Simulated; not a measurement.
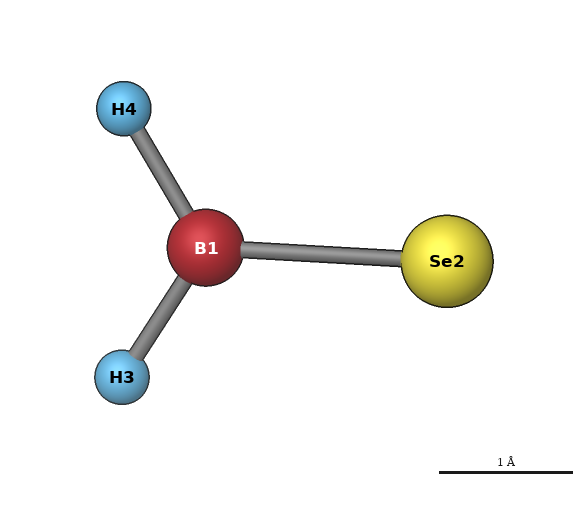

The species has charge −1 and is a spin singlet. The geometry was computed by an optimisation with PBE0-D4/def2-TZVPD. No frequency run is at hand to confirm it as a minimum.

How are the neighbours of atom 1 arranged?

B1 has 3 neighbours (Se2 at 1.88, H3 at 1.21, H4 at 1.21 Å); the arrangement is trigonal planar.

Timing: the PBE0-D4/def2-TZVPD relaxation behind this (4 atoms in its input) needed 11 s (wall time) on 2 threads of Arm Neoverse V1. The host was shared, so the time is rough. The program was a development build.
